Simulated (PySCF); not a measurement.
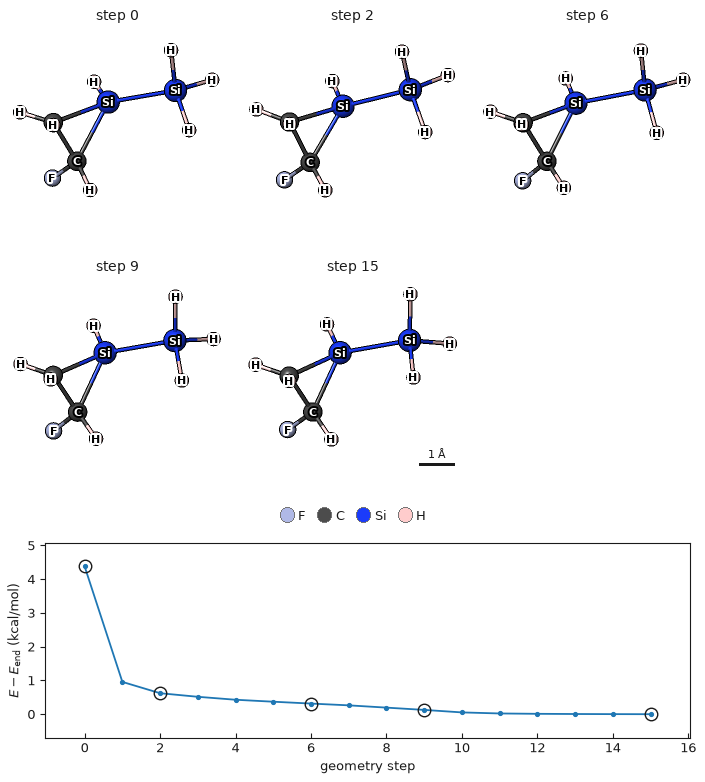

Frames of a relaxation of C$_{2}$H$_{7}$FSi$_{2}$, marked on the history of the run. The picture is a ball-and-stick view, seen from a free direction.

The start comes from GFN2-xTB. Its atoms were then displaced at random by about 0.01 Å.

These are results of PBE0-D3(BJ)/def2-SVP geometry optimisation, gas phase (PySCF), not measurements. 

Question: What happens along the run?

Answer: The atom that moves furthest after the best rigid fit is an H atom (0.39 Å). By element the largest moves are H 0.39 Å, Si 0.09 Å, C 0.09 Å, F 0.06 Å. Some distances before and after: C–Si 1.946 → 1.891 Å, H–Si 1.455 → 1.496 Å, Si–Si 2.284 → 2.321 Å, H–Si 1.476 → 1.495 Å. Bond angles that change, for instance: C–Si–H 108.0° → 115.9°, Si–Si–H 128.1° → 121.1°, Si–Si–H 113.1° → 106.7°. Among other motions, torsion angles change about Si–Si by about 20°. Over 15 geometry steps the energy falls by 4.38 kcal/mol. Cost: 68 s on 1 thread of Arm Neoverse V2, with other jobs on the host. From step 0 to 2: an H atom moves most (0.14 Å), energy −3.76 kcal/mol. From step 2 to 6: an H atom moves most (0.14 Å), energy −0.31 kcal/mol. From step 6 to 9: an H atom moves most (0.25 Å), energy −0.19 kcal/mol. From step 9 to 15: an H atom moves most (0.17 Å), energy −0.13 kcal/mol.
